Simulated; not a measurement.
# How the lattice of Sb takes up heat

A single layer of Sb with a hexagonal cell, 1.6 Å from its lowest to its highest nuclei, with a = 4.043 Å in the plane. The phonons behind the curve were computed with PBEsol from force constants that density-functional perturbation theory gave on 3 × 3 × 1 wavevectors (a plane-wave cutoff of 420 eV and 9 × 9 × 1 k-points).

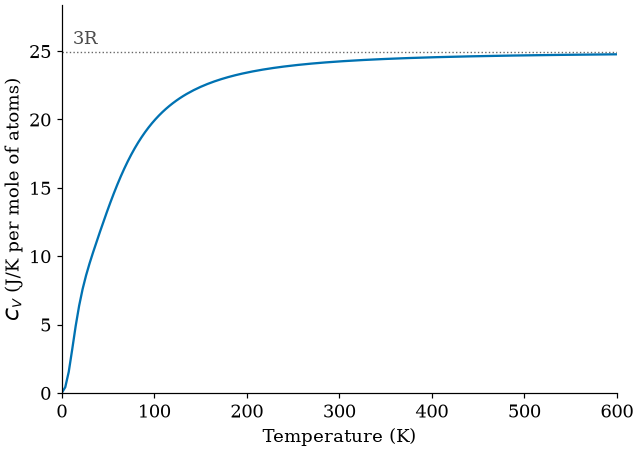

At 300 K the heat capacity is 24.2 J/K per mole of atoms, 97 % of the classical 3R = 24.9. Half of 3R is reached at 45 K and 90 % at 152 K. The highest phonon frequency is 205 cm⁻¹, which corresponds to 295 K: far below that temperature the stiffest modes are hardly excited. All of this is harmonic, at constant volume.

Cost of the run (DFPT phonons, PBEsol, Sb, 2 atoms, k-mesh 9×9×1, cutoff 420 eV, q-mesh 3×3×1): 73 s of wall time on 8 threads of Intel Xeon Platinum 8488C (Sapphire Rapids), shared host.
